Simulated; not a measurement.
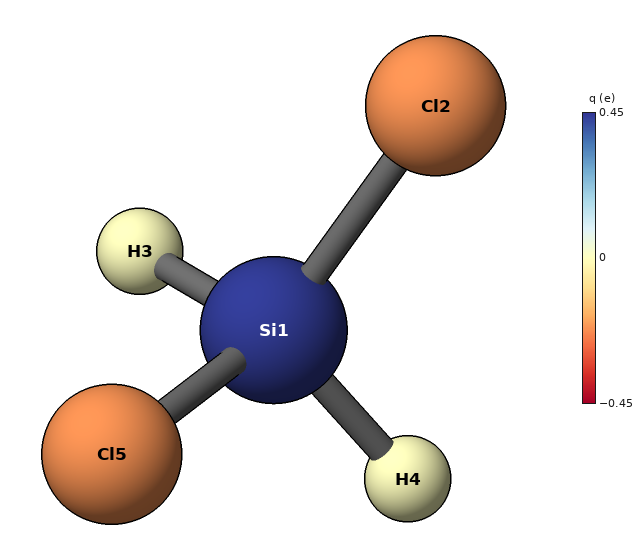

Atoms are coloured by their Mulliken charges. The computed structure is the end point of a PBE0-D4/def2-TZVP optimisation. Method: RKS PBE0-D4/def2-TZVP.

List the Mulliken charges.

```
atom  value (e)
 Si1       0.44
 Cl2      −0.22
  H3       0.00
  H4       0.00
 Cl5      −0.22
```

Mulliken values depend strongly on the basis set and can even reverse the polarity of a bond.

Cost: the PBE0-D4/def2-TZVP relaxation behind this (5 atoms in its input) needed 4.6 s of wall time on 4 threads of Arm Neoverse N1. The host was shared, and the program was a development build.
